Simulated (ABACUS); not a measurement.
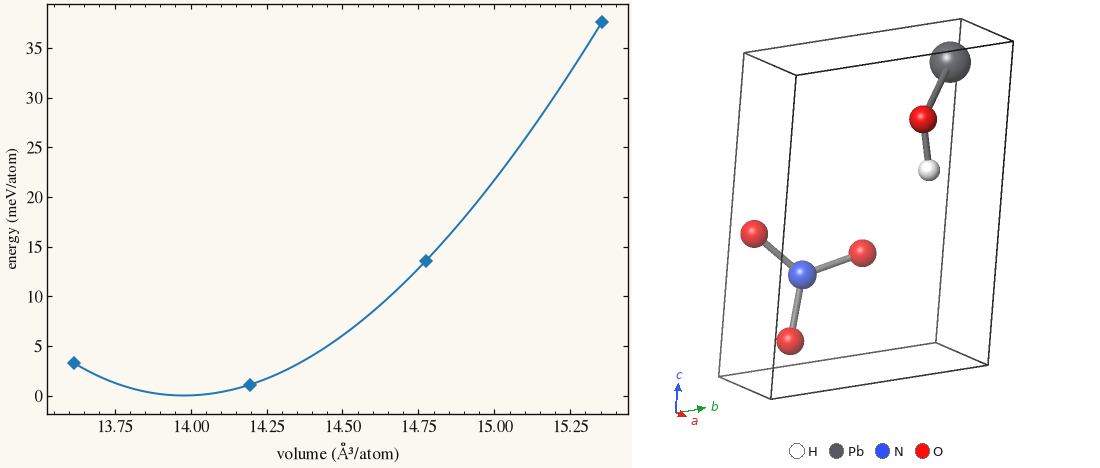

The picture above shows the energy against volume for HPbNO₄, space group P1 (No. 1) (cell built by us, not taken from a database). The conventional cell is drawn beside the plot.

Structure:
```xyz
7
Lattice="4.1992 0.1112 0.1682 1.9160 3.8913 0.1257 1.7609 1.2526 6.3727" Properties=species:S:1:pos:R:3 pbc="T T T"
H     6.1559    3.5396    4.2374
Pb    3.9410    4.7367    5.7714
N     2.1622    1.5295    2.0021
O     6.1170    3.6060    5.2180
O     2.2525    1.0554    0.8130
O     2.1821    0.7481    2.9790
O     2.0545    2.7723    2.1460
```

Calculation (ABACUS 3.10.1): DFT in plane waves or numerical atomic orbitals with pseudopotentials, no spin polarisation; energies at scaled volumes of the given cell, shape and fractions fixed, counted from the fit's minimum, third-order Birch-Murnaghan fit. Level: r2SCAN.

- k mesh: 4×4×3
- occupations: Fermi–Dirac
- smearing width: 0.05 eV
- potentials: SG15 ONCV 1.2 PBE
- wave cutoff: 1320 eV
- density cutoff: 5279 eV
- program settings: basis pw

From this curve and the settings, what does the calculation give for the pressure at the same points?

The pressure falls from 2.87 GPa at volume 13.62 Å³/atom to −8.07 GPa at 15.35 Å³/atom, and changes sign near 13.99 Å³/atom.

| volume (Å³/atom) | pressure (GPa) |
| --- | --- |
| 13.62 | 2.87 |
| 14.19 | −1.59 |
| 14.77 | −5.19 |
| 15.35 | −8.07 |

Limits of the calculation: coarse k mesh; spin-orbit coupling left out, heavy elements; shape and atomic fractions are frozen while scaling, which makes layered, chain and framework solids too stiff.

Time and hardware: 4 of the runs behind this (r2SCAN equation of state; inputs of 7 atoms) took 2.9 to 3.7 min of wall time each, on 4 MPI ranks of AMD EPYC 7R43 (Zen 3). The hosts were shared, so the times are rough.
